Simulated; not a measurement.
# Liquid N-methylformamide at 298 K: density of states

Liquid N-methylformamide at 298 K. The cell, 108 atoms, is a snapshot of molecular dynamics with a classical force field. A PBE calculation by the program (a plane-wave cutoff of 420 eV and the Γ point alone). The curves show what each element contributes.

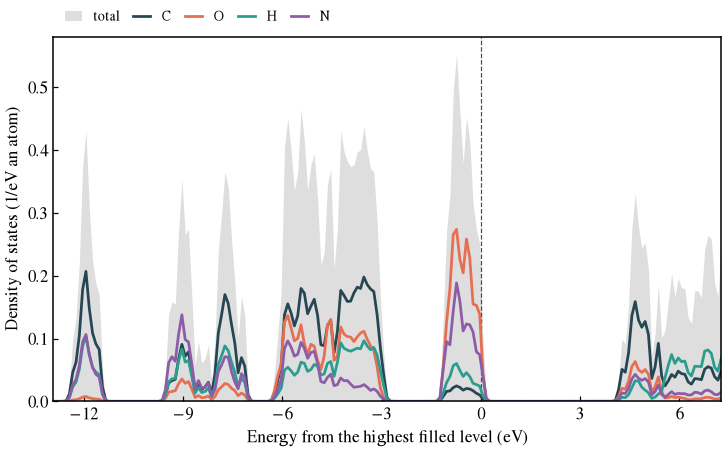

Filled and empty levels are 4.3 eV apart. Only the Γ point was run; other k-points may narrow this a little. The uppermost 1.5 eV of filled states are mostly O p (about 55 %), then N p (30 %). In the first eV above the gap, C p has the largest share (about 45 %). The coloured curves come from projections on atomic orbitals, which miss part of the empty states. Gaps from PBE are as a rule too small. Another cell of the same composition would give somewhat different levels, above all at the edges of the gap, where single levels can stand apart from the rest.

Measured cost: 9.9 s on 4 threads of Arm Neoverse V2, shared host (SCF and DOS, PBE+D3(BJ), H5C2NO, 108 atoms, k-mesh 1×1×1, cutoff 420 eV).
